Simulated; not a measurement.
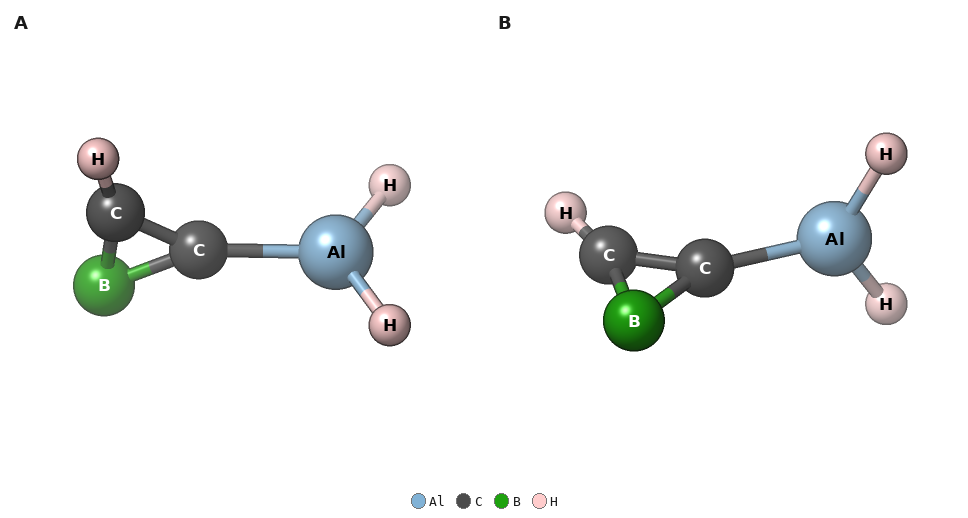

Atoms fade into the background with distance from the viewer. Charge 0, doublet. The geometry was computed by an optimisation with PBE-D4/def2-SVP. No frequency run is at hand to confirm it as a minimum.

**Can A be turned into B by a rotation alone?**

Yes. They are the same structure, C2H3AlB, seen from two directions. With point group Cs it is achiral, so its mirror image would be the same too.

The calculation behind this (7 atoms in its input) needed 19 s of wall time on 2 threads of Arm Neoverse V1. The host was shared, and the program was a development build.
